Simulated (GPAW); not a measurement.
**BaBr2 (2H monolayer): G0W0 on several meshes in GPAW**

How does the mesh move the gap of BaBr2 (2H monolayer)?

Method: PBE and many-body steps on it, plane waves, in GPAW 26.7.0.

### 1. The structure

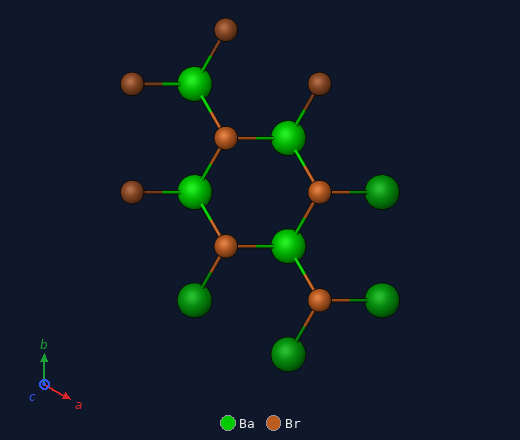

Start, viewed from above; barium green, bromine orange. 2×2×1 cells are drawn. Some periodic images of atoms are drawn too.

The cell holds 3 atoms: 1 Ba and 2 Br. Cell: a = 4.687 Å, b = 4.687 Å, c = 15.200 Å, α = 90.0°, β = 90.0°, γ = 120.0°. Vacuum lies along c.

Coordinates:

```xyz
3
Lattice="4.6868 0.0000 0.0000 -2.3434 4.0589 0.0000 0.0000 0.0000 15.2000" Properties=species:S:1:pos:R:3
Ba    0.0000    2.7059    7.6000
Br    2.3434    1.3530    9.4412
Br    2.3434    1.3530    5.7588
```

The structure was relaxed with PBE. The runs that relaxed it are not among those shown. Spin-orbit coupling is left out unless a step names it.

### 2. Empty states on the mesh, 6×6×1 mesh, 479 bands

This step: GPAW 26.7.0; DFT, PBE, plane waves, PAW.

The sums over transitions need many empty states on a uniform mesh; this step solves for them.

run.py

```python
import json
import numpy as np
from gpaw.mpi import world
from gpaw import GPAW

calc = GPAW('gs.gpw').fixed_density(kpts={'size': (6, 6, 1), 'gamma': True},
    parallel={'domain': 1, 'band': 1},
    txt='nscf.txt')
calc.diagonalize_full_hamiltonian(nbands=479)
calc.write('full.gpw', mode='all')
res = {}
kpts = calc.get_ibz_k_points()
res['kpts'] = kpts
res['eigenvalues'] = [calc.get_eigenvalues(kpt=k) for k in range(len(kpts))]
res['n_electrons'] = calc.get_number_of_electrons()

if world.rank == 0:
    with open('result.json', 'w') as f:
        json.dump(res, f, default=lambda x: x.tolist())
```

The run is started by

```console
$ mpirun -n 7 gpaw python run.py
```

Numbers of over 12 decimals in the logs are rounded to 6 here.

What it wrote:

```text
Diagonalizing LCAO Hamiltonian
Converting LCAO to pw mode
convergence criteria:
- Maximum integral of absolute [eigenst]ate change: 4e-08 eV^2 / valence electron
maximum number of iterations: 100

SCF iterations
|iter     |     time |      energy | eigst |  dens |
|iter:   1|  |             | +1.26 |       |
|iter:   2|  |             | +0.17 |       |
|iter:   3|  |             | -0.89 |       |
[...]
|iter:  12|  |             | -6.92 |       |
|iter:  13|  |             | -7.32 |       |
|iter:  14|  |             | -7.63c|       |
SCF steps: 14
  __  _  _
 | _ |_)|_||  |
 |__||  | ||/\| - 26.7.0

Input parameters:
  mode=PW(ecut=450.000000),
  convergence={'density': 1e-06, 'bands': -3},
  gpts=array([24, 24, 75]),
  kpts=MonkhorstPack(size=(6, 6, 1), gamma=True),
  maxiter=100,
  nbands=19,
  occupations=Occupations(name='fermi-dirac', width=0.001, fixmagmom=False),
  parallel={'domain': 1, 'band': 1},
  xc=XC(name='PBE')
Matrix size: 6287x6287
# Writing to full.gpw (mode='all')
  [... matrices ...]

timing:  # [seconds]
  Total: 229.324  # ━━━━━━━━━━━━━━━━━━━━━━━━━━━━━━━━━━━━━━━━━━━━━━━━━━━━━━━━━
```

Run time: 3.9 min. Hardware: 7 MPI ranks of Arm Neoverse V1, shared host; peak memory 18 GiB; 27 min of CPU time.

Numbers from this step:

```yaml
gap: 4.219 eV
k_of_the_valence_top: 0.1667, 0, 0
k_of_the_conduction_bottom: 0.5, 0.5, 0
least_direct_gap: 4.281 eV
k_points_computed: 7
lowest_point_of_the_top_converged_band_above_the_valence_top: 80.8830 eV
```

On this mesh the gap is 4.219 eV.

### 3. 6×6×1

G0W0 replaces the xc potential by the self-energy, built once from these orbitals. Only a window of levels is corrected, while the sums run over the empty bands that the input names.

This step: G0W0 on PBE, plane waves, PAW.

run.py

```python
import json
import numpy as np
from gpaw.mpi import world
from gpaw.response.g0w0 import G0W0

gw = G0W0('full.gpw',
    filename='gw',
    kpts=[0, 1, 3, 6],
    bands=(10, 14),
    ecut=48,
    nbands=218,
    truncation='2D',
    integrate_gamma='sphere',
    q0_correction=True,
    frequencies={'type': 'nonlinear', 'domega0': 0.15, 'omega2': 15.0},
    eta=0.1,
    nblocksmax=True)
gw.calculate()
res = {mode: {k: v for k, v in r.items() if k != 'sigma_eskwn'}
       for mode, r in gw.all_results.items()}

if world.rank == 0:
    with open('result.json', 'w') as f:
        json.dump(res, f, default=lambda x: x.tolist())
```

The run is started by

```console
$ mpirun -n 8 gpaw python run.py
```

What it wrote:

```text
Using integrator: PointIntegrator
NonLinearFrequencyDescriptor(from 0.000 to 76.710 eV, 165 points)
Nonperiodic BCs:  [False False  True]
Using integrator: PointIntegrator
NonLinearFrequencyDescriptor(from 0.000 to 76.710 eV, 165 points)
Nonperiodic BCs:  [False False  True]
Applying analytical 2D correction to W:
    Evaluating Gamma point contribution to W on a 21x21x1 grid
  ___  _ _ _
 |   || | | |
 | | || | | |
 |__ ||_____|
 |___|

BZ k-points: Symmetries present (total): 12

  [... matrices ...]
36 k-points: 6 x 6 x 1 Monkhorst-Pack grid + [1/12,1/12,0.000000]
7 k-points in the irreducible part of the Brillouin zone
       k-points in crystal coordinates                weights
   0:     0.00000000    0.00000000    0.00000000          1/36
   1:     0.16666667    0.00000000    0.00000000          6/36
   2:     0.33333333   -0.16666667    0.00000000          6/36
   3:     0.33333333    0.00000000    0.00000000          6/36
   4:     0.33333333    0.33333333    0.00000000          2/36
   5:     0.50000000    0.33333333    0.00000000         12/36
   6:     0.50000000    0.50000000    0.00000000          3/36

Distributing spins, k-points and bands (1 x 4 x 4) over 1 process
Number of blocks: 8

Quasi particle states:
k-points (IBZ indices): [0, 1, 3, 6]
Band range: (10, 14)
  [... matrices ...]
Computational parameters:
Plane wave cut-off: 48 eV
Number of bands: 218
Coulomb cutoff: 2D
Broadening: 0.1 eV

fxc modes: GW
Kernel: RPA
Using full-frequency real axis integration
Summing all q:

Calculating screened Coulomb potential
2D Coulomb truncation
NonLinearFrequencyDescriptor(from 0.000 to 76.710 eV, 165 points)
Removing empty qpoint cache files...

Calculating chi0 body with:
    Ground state adapter containing:
    Number of spins: 1
    Number of kpoints: 36
    Number of irreducible kpoints: 7
    Number of completely occupied states: 12
    Number of partially occupied states: 12
    Occupied states memory: 7.91015625 M / cpu

    Linear response parametrization:
    q_c: [1.3877787807814457e-17, 1.3877787807814457e-17, 0.0]
    Number of frequency points: 165
    Planewave cutoff: 48.0
    Number of bands: 218
    Number of planewaves: 227
    Broadening (eta): 0.1
    comm.size: 8
    kncomm.size: 1
    blockcomm.size: 8

    Memory estimate of potentially large arrays:
        chi0_wGG: 16.216822 M / cpu
Integrating chi0 body.

Symmetries of q_c:
    Direct symmetries (Uq -> q): 12
    Indirect symmetries (TUq -> q): 12
In total 24 allowed symmetries.

  [... matrices ...]
7 groups of equivalent kpoints. 80.555556% reduction.

Integral kind: spectral function
Integrating chi0 head and wings.

Symmetries of q_c:
    Direct symmetries (Uq -> q): 12
    Indirect symmetries (TUq -> q): 12
In total 24 allowed symmetries.

  [... matrices ...]
7 groups of equivalent kpoints. 80.555556% reduction.

Integral kind: spectral function wings

Calculating chi0 body with:
    Ground state adapter containing:
    Number of spins: 1
    Number of kpoints: 36
    Number of irreducible kpoints: 7
    Number of completely occupied states: 12
    Number of partially occupied states: 12
[... the further q-points ...]

Results:
f:      Occupation numbers
eps:     KS-eigenvalues [eV]
vxc:     KS vxc [eV]
exx:     Exact exchange [eV]
sigma:   Self-energies [eV]
dsigma:  Self-energy derivatives
Z:       Renormalization factors
qp:      QP-energies [eV]

k-point 0 (0): (0.000, 0.000, 0.000)                GW
band       f     eps     vxc     exx   sigma  dsigma       Z      qp
                                                                   GW
  10   1.000  -4.245 -15.212 -19.008   1.787  -0.238   0.808  -5.867
  11   1.000  -3.723 -15.221 -19.005   1.770  -0.237   0.808  -5.350
  12   0.000   0.621  -7.555  -4.111  -2.415  -0.163   0.860   1.506
  13   0.000   1.575 -10.465  -5.897  -2.713  -0.194   0.838   3.128

k-point 1 (1): (0.167, 0.000, 0.000)                GW
band       f     eps     vxc     exx   sigma  dsigma       Z      qp
                                                                   GW
  10   1.000  -4.320 -15.064 -18.876   1.783  -0.242   0.805  -5.953
  11   1.000  -3.703 -15.393 -19.167   1.779  -0.234   0.810  -5.319
[...]
k-point 2 (3): (0.333, 0.000, 0.000)                GW
band       f     eps     vxc     exx   sigma  dsigma       Z      qp
                                                                   GW
[...]
k-point 3 (6): (0.500, 0.500, 0.000)                GW
band       f     eps     vxc     exx   sigma  dsigma       Z      qp
                                                                   GW
[...]
11   1.000  -3.768 -15.401 -19.198   1.793  -0.246   0.802  -5.375
  12   0.000   0.516  -9.099  -5.066  -2.566  -0.171   0.854   1.769
  13   0.000   2.213 -10.442  -5.979  -2.627  -0.191   0.839   3.755
```

Wall time 1.7 min (8 MPI ranks); peak memory 3.5 GiB.

This step gave:

| Item | Value |
| --- | --- |
| G0W0 gap on the mesh | 6.825 eV |
| least direct G0W0 gap on the computed points | 6.856 eV |
| Z at the valence top | 0.8102 |
| Z at the conduction bottom | 0.8597 |
| starting gap on the mesh | 4.219 eV |
| k of the valence top | 0.1667, 0, 0 |
| k of the conduction bottom | 0, 0, 0 |

The gap on the mesh goes from 4.22 eV to 6.83 eV, a correction of +2.61 eV.

### 4. Empty states on the mesh, 3×3×1 mesh, 228 bands

This step: DFT, PBE, plane waves, PAW.

run.py

```python
import json
import numpy as np
from gpaw.mpi import world
from gpaw import GPAW

calc = GPAW('gs.gpw').fixed_density(kpts={'size': (3, 3, 1), 'gamma': True},
    nbands=266,
    convergence={'bands': 228},
    txt='nscf.txt')
calc.write('full.gpw', mode='all')
res = {}
kpts = calc.get_ibz_k_points()
res['kpts'] = kpts
res['eigenvalues'] = [calc.get_eigenvalues(kpt=k) for k in range(len(kpts))]
res['n_electrons'] = calc.get_number_of_electrons()

if world.rank == 0:
    with open('result.json', 'w') as f:
        json.dump(res, f, default=lambda x: x.tolist())
```

The run is started by

```console
$ mpirun -n 8 gpaw python run.py
```

What it wrote:

```text
Diagonalizing LCAO Hamiltonian
Converting LCAO to pw mode
convergence criteria:
- Maximum integral of absolute [eigenst]ate change: 4e-08 eV^2 / valence electron
maximum number of iterations: 100

SCF iterations
|iter     |     time |      energy | eigst |  dens |
|iter:   1|  |             | +4.39 |       |
|iter:   2|  |             | +3.17 |       |
|iter:   3|  |             | +2.07 |       |
[...]
|iter:  13|  |             | -6.70 |       |
|iter:  14|  |             | -7.18 |       |
|iter:  15|  |             | -7.54c|       |
SCF steps: 15
  __  _  _
 | _ |_)|_||  |
 |__||  | ||/\| - 26.7.0

Input parameters:
  mode=PW(ecut=450.000000),
  convergence={'bands': 228},
  gpts=array([24, 24, 75]),
  kpts=MonkhorstPack(size=(3, 3, 1), gamma=True),
  maxiter=100,
  nbands=266,
  occupations=Occupations(name='fermi-dirac', width=0.001, fixmagmom=False),
  parallel={},
  xc=XC(name='PBE')
# Writing to full.gpw (mode='all')
  [... matrices ...]

timing:  # [seconds]
  Total: 0.080  # ━━━━━━━━━━━━━━━━━━━━━━━━━━━━━━━━━━━━━━━━━━━━━━━━━━━━━━━━━━━
```

Wall time 33 s (8 MPI ranks); peak memory 1.5 GiB.

This step gave:

```yaml
gap: 4.268 eV
k_of_the_valence_top: 0, 0, 0
k_of_the_conduction_bottom: 0.3333, 0, 0
least_direct_gap: 4.281 eV
k_points_computed: 3
lowest_point_of_the_top_converged_band_above_the_valence_top: 49.59 eV
```

On this mesh the gap is 4.268 eV.

### 5. 3×3×1

This step: G0W0 on PBE, plane waves, PAW.

run.py

```python
import json
import numpy as np
from gpaw.mpi import world
from gpaw.response.g0w0 import G0W0

gw = G0W0('full.gpw',
    filename='gw',
    kpts=[0, 1],
    bands=(10, 14),
    ecut=48,
    nbands=218,
    truncation='2D',
    integrate_gamma='sphere',
    q0_correction=True,
    frequencies={'type': 'nonlinear', 'domega0': 0.15, 'omega2': 15.0},
    eta=0.1,
    nblocksmax=True)
gw.calculate()
res = {mode: {k: v for k, v in r.items() if k != 'sigma_eskwn'}
       for mode, r in gw.all_results.items()}

if world.rank == 0:
    with open('result.json', 'w') as f:
        json.dump(res, f, default=lambda x: x.tolist())
```

The run is started by

```console
$ mpirun -n 8 gpaw python run.py
```

What it wrote:

```text
Using integrator: PointIntegrator
NonLinearFrequencyDescriptor(from 0.000 to 75.270 eV, 164 points)
Nonperiodic BCs:  [False False  True]
Using integrator: PointIntegrator
NonLinearFrequencyDescriptor(from 0.000 to 75.270 eV, 164 points)
Nonperiodic BCs:  [False False  True]
Applying analytical 2D correction to W:
    Evaluating Gamma point contribution to W on a 41x41x1 grid
  ___  _ _ _
 |   || | | |
 | | || | | |
 |__ ||_____|
 |___|

BZ k-points: Symmetries present (total): 12

  [... matrices ...]
9 k-points: 3 x 3 x 1 Monkhorst-Pack grid
3 k-points in the irreducible part of the Brillouin zone
       k-points in crystal coordinates                weights
   0:     0.00000000    0.00000000    0.00000000          1/9
   1:     0.33333333    0.00000000    0.00000000          6/9
   2:     0.33333333    0.33333333    0.00000000          2/9

Distributing spins, k-points and bands (1 x 2 x 4) over 1 process
Number of blocks: 8

Quasi particle states:
k-points (IBZ indices): [0, 1]
Band range: (10, 14)
  [... matrices ...]
Computational parameters:
Plane wave cut-off: 48 eV
Number of bands: 218
Coulomb cutoff: 2D
Broadening: 0.1 eV

fxc modes: GW
Kernel: RPA
Using full-frequency real axis integration
Summing all q:

Calculating screened Coulomb potential
2D Coulomb truncation
NonLinearFrequencyDescriptor(from 0.000 to 75.270 eV, 164 points)
Removing empty qpoint cache files...

Calculating chi0 body with:
    Ground state adapter containing:
    Number of spins: 1
    Number of kpoints: 9
    Number of irreducible kpoints: 3
    Number of completely occupied states: 12
    Number of partially occupied states: 12
    Occupied states memory: 7.91015625 M / cpu

    Linear response parametrization:
    q_c: [0.0, 0.0, 0.0]
    Number of frequency points: 164
    Planewave cutoff: 48.0
    Number of bands: 218
    Number of planewaves: 227
    Broadening (eta): 0.1
    comm.size: 8
    kncomm.size: 1
    blockcomm.size: 8

    Memory estimate of potentially large arrays:
        chi0_wGG: 16.118538 M / cpu
Integrating chi0 body.

Symmetries of q_c:
    Direct symmetries (Uq -> q): 12
    Indirect symmetries (TUq -> q): 12
In total 24 allowed symmetries.

  [... matrices ...]
3 groups of equivalent kpoints. 66.666667% reduction.

Integral kind: spectral function
Integrating chi0 head and wings.

Symmetries of q_c:
    Direct symmetries (Uq -> q): 12
    Indirect symmetries (TUq -> q): 12
In total 24 allowed symmetries.

  [... matrices ...]
3 groups of equivalent kpoints. 66.666667% reduction.

Integral kind: spectral function wings

Calculating chi0 body with:
    Ground state adapter containing:
    Number of spins: 1
    Number of kpoints: 9
    Number of irreducible kpoints: 3
    Number of completely occupied states: 12
    Number of partially occupied states: 12
    Occupied states memory: 7.91015625 M / cpu

[... the further q-points ...]

Results:
f:      Occupation numbers
eps:     KS-eigenvalues [eV]
vxc:     KS vxc [eV]
exx:     Exact exchange [eV]
sigma:   Self-energies [eV]
dsigma:  Self-energy derivatives
Z:       Renormalization factors
qp:      QP-energies [eV]

k-point 0 (0): (0.000, 0.000, 0.000)                GW
band       f     eps     vxc     exx   sigma  dsigma       Z      qp
                                                                   GW
  10   1.000  -4.245 -15.212 -19.014   1.861  -0.220   0.820  -5.835
  11   1.000  -3.723 -15.221 -19.003   1.813  -0.224   0.817  -5.331
  12   0.000   0.621  -7.555  -4.087  -2.503  -0.159   0.862   1.453
[...]
k-point 1 (1): (0.333, 0.000, 0.000)                GW
band       f     eps     vxc     exx   sigma  dsigma       Z      qp
                                                                   GW
[...]
12   0.000   0.545  -9.144  -5.048  -2.650  -0.173   0.852   1.778
  13   0.000   2.029 -10.069  -5.712  -2.648  -0.197   0.836   3.457
```

Elapsed: 23 s, on 8 MPI ranks; peak memory 3.2 GiB; 3.1 min of CPU time.

This step gave:

* G0W0 gap on the points computed: 6.748 eV
* least direct G0W0 gap on the computed points: 6.784 eV
* Z at the valence top: 0.8029
* Z at the conduction bottom: 0.8624
* starting gap on the mesh: 4.268 eV
* k of the valence top: 0.3333, 0, 0
* k of the conduction bottom: 0, 0, 0

Against G0W0 in GPAW (6×6×1 mesh, 218 bands, screening to 48 eV, full frequency, Hilbert transform), the gap moves by −0.077 eV.

### 6. The runs together

Times are wall times on 8 MPI ranks of Arm Neoverse V1, shared host, good to a factor of about two.

| run | mesh | bands | screening cutoff (eV) | DFT gap (eV) | gap on the mesh (eV) | direct (eV) | time |
| --- | --- | --- | --- | --- | --- | --- | --- |
| 6×6×1 | 6×6×1 | 218 | 48 | 4.219 | 6.825 | 6.856 | 1.7 min |
| 3×3×1 | 3×3×1 | 218 | 48 | 4.268 | 6.748 | 6.784 | 23 s |

### 7. Summary of results

```yaml
6x6x1: 6.825 eV
3x3x1: 6.748 eV
known_limits: not at the basis limit; no spin-orbit coupling
```

3×3×1: −0.077 eV against 6×6×1, +0.049 eV of it in the start. Bands and cutoff are finite, so the gap is not at the basis limit. The miss can reach some tenths of an eV and take either sign; the mesh is an error of its own. These stock PAW sets were not made for GW; the filled d or f shell of Br lies in the frozen core, which bears on start and correction. The many-body steps are scalar-relativistic: spin-orbit coupling is not in them.

[Paths, hosts, dates, memory and timing lines, banners, echoed tables and standing remarks are left out of the program output.]

[Logs are printed without paths, hosts, clocks, repeated set-up lines and the standing remarks that a program may print on its own settings, such as how far it seeks lower states.]

[Runs of the session that timed out or met a known fault of the program may be left out.]

[Hosts, paths, dates, database ids (printed as entryN), source tags and the programs' standing remarks are cut or masked in the printed files.]
